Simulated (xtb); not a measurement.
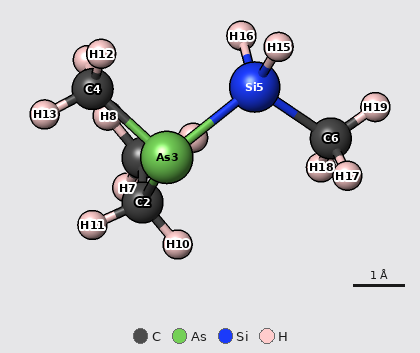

*The input geometry (ball-and-stick view, seen at a tilt; atoms are numbered from 1 in the order of the input).*

# Run report: C₄H₁₃AsSi, frequency calculation (part 1 of 2)

The run: frequency calculation of C₄H₁₃AsSi, SMILES CC[As](C)[SiH2]C. Method and program: GFN1-xTB (xtb 6.7.1).

The geometry was optimised with GFN1-xTB.

**The input (mol.coord)**
```
$coord
      0.448054064149     -0.549475665257     -3.637514920031  c
      2.688740124640     -0.329719414225     -1.843730190752  c
      1.988634389989     -0.902589888905      1.823302251345  as
      0.726656386702     -4.441347721663      1.597839027416  c
     -1.893486679614      1.163126429707      2.218236114131  si
     -1.552032066155      4.707629029884      1.667683304982  c
      1.064463828740     -0.254753978861     -5.583951725657  h
     -0.427040309643     -2.409287425330     -3.513983523264  h
     -0.980786755942      0.871107051669     -3.192314342330  h
      3.524811653958      1.545814867205     -2.036255488329  h
      4.145907939339     -1.674354038202     -2.412537754265  h
     -0.025095562935     -5.030413149231      3.416794908675  h
      2.286398535446     -5.695445567010      1.133873469298  h
     -0.744004072526     -4.703414940626      0.187290756212  h
     -2.798741082355      0.883087915299      4.811261610558  h
     -4.045695762950      0.310595385843      0.714184194280  h
     -0.071261572160      5.552355504853      2.847420427325  h
     -1.051538102048      5.190605232816     -0.284328192711  h
     -3.283909367591      5.766499269296      2.086673381334  h
$end
```

**File detailed.inp**
```
$hess
   sccacc=1
$end
```

Run on 1 thread of Intel Xeon @ 2.70GHz, 189 GiB of memory available, shared host.

Command:
```bash
xtb mol.coord --input detailed.inp --hess --gfn1 > run.log 2> xtb.err
```

**The program's output**
```
* xtb version 6.7.1
   ID    Z sym.   atoms
    1    6 c      1, 2, 4, 6
    2   33 as     3
    3   14 si     5
    4    1 h      7-19

           -------------------------------------------------
          |                Calculation Setup                |
           -------------------------------------------------

          program call               : xtb mol.coord --input detailed.inp --hess --gfn1
          coordinate file            : mol.coord
          omp threads                :                     1

########################################################################
[WARNING] Please study the warnings concerning your input carefully
-1- prog_main_parseArguments: The use of '--gfn1' is discouraged, please use '--gfn 1' next time
########################################################################

           -------------------------------------------------
          |                 G F N 1 - x T B                 |
           -------------------------------------------------

      * Hamiltonian:
        H0-scaling (s, p, d)           1.850000    2.250000    2.000000
        zeta-weighting                 0.000000
      * Dispersion:
        s8                             2.400000
        a1                             0.630000
        a2                             5.000000
        s9                             0.000000
      * Repulsion:
        kExp                           1.500000
        rExp                           1.000000
      * Coulomb:
        alpha                          2.000000
        third order                    atomic
        anisotropic                    false
      * Halogen bond correction:
        rad-scale                      1.300000
        damping                        0.440000

          ...................................................
          :                      SETUP                      :
          :.................................................:
          :  # basis functions                  62          :
          :  # atomic orbitals                  60          :
          :  # shells                           40          :
          :  # electrons                        38          :
          :  # halogen bonds                     0          :
          :  max. iterations                   250          :
          :  Hamiltonian                  GFN1-xTB          :
          :  restarted?                      false          :
          :  GBSA solvation                  false          :
          :  PC potential                    false          :
          :  electronic temp.          300.0000000     K    :
          :  accuracy                    1.0000000          :
          :  -> integral cutoff          0.2500000E+02      :
          :  -> integral neglect         0.1000000E-07      :
          :  -> SCF convergence          0.1000000E-05 Eh   :
          :  -> wf. convergence          0.2000000E-04 e    :
          :  Broyden damping             0.4000000          :
          :  net charge                          0          :
          :  unpaired electrons                  0          :
          ...................................................

 iter      E             dE          RMSdq      gap      omega  full diag
   1    -19.8317505 -0.198318E+02  0.707E+00    4.14       0.0  T
   2    -19.6843701  0.147380E+00  0.458E+00    4.92       1.0  T
   3    -17.5335721  0.215080E+01  0.592E+00    2.18       1.0  T
   4    -19.8121783 -0.227861E+01  0.136E+00    4.11       1.0  T
   5    -19.9105929 -0.984146E-01  0.202E-01    4.41       1.0  T
   6    -19.9112935 -0.700518E-03  0.130E-01    4.49       1.0  T
   7    -19.9119074 -0.613892E-03  0.456E-02    4.46       1.0  T
   8    -19.9119813 -0.739767E-04  0.187E-02    4.46       1.2  T
   9    -19.9119972 -0.158596E-04  0.152E-03    4.46      15.1  T
  10    -19.9119972 -0.344482E-07  0.869E-04    4.46      26.4  T
  11    -19.9119973 -0.307554E-07  0.738E-05    4.46     311.0  T
  12    -19.9119973 -0.119929E-09  0.362E-05    4.46     634.4  T

   *** convergence criteria satisfied after 12 iterations ***

         #    Occupation            Energy/Eh            Energy/eV
      -------------------------------------------------------------
         1        2.0000           -0.7242323             -19.7074
       ...           ...                  ...                  ...
        13        2.0000           -0.4965355             -13.5114
        14        2.0000           -0.4826482             -13.1335
        15        2.0000           -0.4599557             -12.5160
        16        2.0000           -0.4529462             -12.3253
        17        2.0000           -0.4419301             -12.0255
        18        2.0000           -0.4284620             -11.6590
        19        2.0000           -0.3898954             -10.6096 (HOMO)
        20                         -0.2258333              -6.1452 (LUMO)
        21                         -0.2137705              -5.8170
        22                         -0.1767550              -4.8097
        23                         -0.1595738              -4.3422
        24                         -0.1316920              -3.5835
       ...                                ...                  ...
        60                          1.6219353              44.1351
      -------------------------------------------------------------
                  HL-Gap            0.1640621 Eh            4.4644 eV
             Fermi-level           -0.3078644 Eh           -8.3774 eV

 SCC (total)                   0 d,  0 h,  0 min,  0.026 sec
 SCC setup                      ...        0 min,  0.000 sec (  0.523%)
 Dispersion                     ...        0 min,  0.000 sec (  0.310%)
 classical contributions        ...        0 min,  0.000 sec (  0.125%)
 integral evaluation            ...        0 min,  0.006 sec ( 25.181%)
 iterations                     ...        0 min,  0.007 sec ( 25.921%)
 molecular gradient             ...        0 min,  0.012 sec ( 47.255%)
 printout                       ...        0 min,  0.000 sec (  0.649%)

         :::::::::::::::::::::::::::::::::::::::::::::::::::::
         ::                     SUMMARY                     ::
         :::::::::::::::::::::::::::::::::::::::::::::::::::::
         :: total energy             -19.684147601645 Eh    ::
         :: gradient norm              0.000135821078 Eh/a0 ::
         :: HOMO-LUMO gap              4.464357796461 eV    ::
         ::.................................................::
         :: SCC energy               -19.911997255555 Eh    ::
         :: -> electrostatic           0.004988926594 Eh    ::
         :: repulsion energy           0.236541673873 Eh    ::
         :: dispersion energy         -0.008692019962 Eh    ::
         :: halogen bond corr.         0.000000000000 Eh    ::
         :: add. restraining           0.000000000000 Eh    ::
         :: total charge               0.000000000000 e     ::
         :::::::::::::::::::::::::::::::::::::::::::::::::::::

           -------------------------------------------------
          |                Numerical Hessian                |
           -------------------------------------------------
step length          :   0.00500
SCC accuracy         :   1.00000
Hessian scale factor :   1.00000
frozen atoms in %    :   0.00000    0
RMS gradient         :   0.00014
estimated CPU  time      0.05 min

writing file <hessian>.

 projected vibrational frequencies (cm⁻¹)
eigval :       -0.00    -0.00    -0.00     0.00     0.00     0.00
eigval :       43.02    61.52    85.33   108.33   125.89   157.07
eigval :      167.97   186.14   227.90   274.08   361.63   425.91
eigval :      527.40   550.26   555.39   615.36   682.24   688.92
eigval :      752.46   764.62   801.38   810.75   901.76   969.30
eigval :      987.03  1062.37  1229.43  1245.71  1290.72  1330.86
eigval :     1394.43  1436.86  1439.44  1441.23  1442.09  1446.20
eigval :     1472.10  1479.32  2133.02  2147.03  2953.19  2981.21
eigval :     2984.56  3011.51  3018.52  3027.97  3035.05  3052.46
eigval :     3071.32  3073.49  3076.87
           -------------------------------------------------
          |                Property Printout                |
           -------------------------------------------------

    * Orbital Energies and Occupations

         #    Occupation            Energy/Eh            Energy/eV
      -------------------------------------------------------------
         1        2.0000           -0.7242333             -19.7074
       ...           ...                  ...                  ...
         7        2.0000           -0.5439667             -14.8021
         8        2.0000           -0.5302023             -14.4275
         9        2.0000           -0.5162181             -14.0470
        10        2.0000           -0.5125100             -13.9461
        11        2.0000           -0.5110792             -13.9072
        12        2.0000           -0.5105335             -13.8923
        13        2.0000           -0.4965354             -13.5114
        14        2.0000           -0.4826481             -13.1335
        15        2.0000           -0.4599559             -12.5160
        16        2.0000           -0.4529464             -12.3253
        17        2.0000           -0.4419303             -12.0255
        18        2.0000           -0.4284624             -11.6591
        19        2.0000           -0.3898962             -10.6096 (HOMO)
        20                         -0.2258337              -6.1452 (LUMO)
        21                         -0.2137711              -5.8170
        22                         -0.1767554              -4.8098
        23                         -0.1595742              -4.3422
        24                         -0.1316922              -3.5835
        25                         -0.1262404              -3.4352
        26                         -0.1186624              -3.2290
        27                         -0.1115289              -3.0349
        28                         -0.1068028              -2.9063
        29                         -0.0802080              -2.1826
        30                         -0.0763374              -2.0772
       ...                                ...                  ...
        60                          1.6219350              44.1351
      -------------------------------------------------------------
                  HL-Gap            0.1640624 Eh            4.4644 eV
             Fermi-level           -0.3078650 Eh           -8.3774 eV

  Mulliken/CM5 charges         n(s)   n(p)   n(d)
     1c    -0.07709 -0.22645   1.013  3.064  0.000
     2c    -0.09234 -0.18965   1.055  3.037  0.000
     3as    0.09457  0.07799   1.820  3.078  0.007
     4c    -0.13816 -0.27456   1.033  3.105  0.000
     5si    0.17268 -0.07989   1.309  1.941  0.578
     6c    -0.19828 -0.30805   1.015  3.183  0.000
     7h     0.02787  0.07906   0.972  0.000  0.000
     8h     0.02591  0.07877   0.974  0.000  0.000
     9h     0.02681  0.08118   0.973  0.000  0.000
    10h     0.02401  0.08021   0.976  0.000  0.000
    11h     0.02579  0.08188   0.974  0.000  0.000
    12h     0.03471  0.08780   0.965  0.000  0.000
    13h     0.03202  0.08490   0.968  0.000  0.000
    14h     0.03612  0.08955   0.964  0.000  0.000
    15h    -0.07888  0.00758   1.079  0.000  0.000
    16h    -0.07123  0.01507   1.071  0.000  0.000
    17h     0.04995  0.10314   0.950  0.000  0.000
    18h     0.05059  0.10373   0.949  0.000  0.000
    19h     0.05495  0.10773   0.945  0.000  0.000

Wiberg/Mayer (AO) data.
largest (>0.10) Wiberg bond orders for each atom

 ---------------------------------------------------------------------------
     #   Z sym  total        # sym  WBO       # sym  WBO       # sym  WBO
```

The xtb run behind this (19 atoms in its input) took 2.7 s of wall time on one thread of Intel Xeon at 2.7 GHz. The machine was shared with other jobs, which can slow a run.
